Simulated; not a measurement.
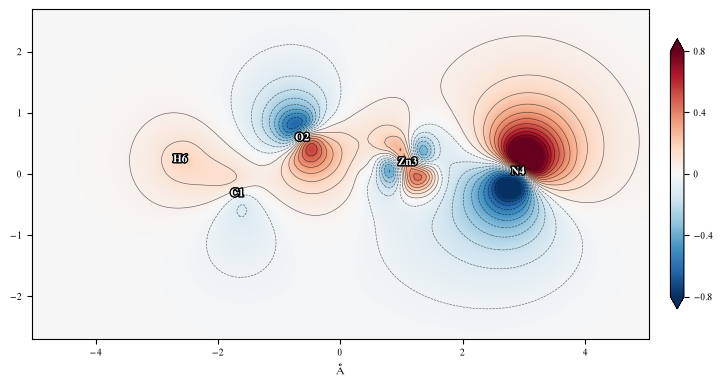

*CH5NOZn. One frontier orbital on the plane of atoms O2, C1 and H6 (values in Å⁻³ᐟ²; the overall sign is arbitrary).*

Geometry: PBE0-D4/def2-TZVP.

The calculation used an electronic-structure code, RKS PBE0-D4/def2-TZVPP.

```csv
atom,x (Å),y (Å),z (Å)
C,0.2842,1.9170,0.1371
O,0.5482,0.7107,0.7930
Zn,0.0563,-0.9001,0.2541
N,-0.3264,-2.6371,-0.0795
H,0.7260,1.9628,-0.8685
H,0.7185,2.7376,0.7200
H,-0.7909,2.1227,0.0364
H,0.0911,-3.0312,-0.9116
H,-1.3070,-2.8824,-0.0810
```

Q: Which orbital is it: HOMO or LUMO?

A: The HOMO, at −7.07 eV. Its weight (Hirshfeld) is mainly on N4 (about 65 %), Zn3 (about 10 %) and O2 (about 10 %).

Timing: the PBE0-D4/def2-TZVPP single point behind this (9 atoms in its input) needed 0.9 s of wall time on 4 threads of AMD EPYC 9R45. The host was shared, and the program was a development build.
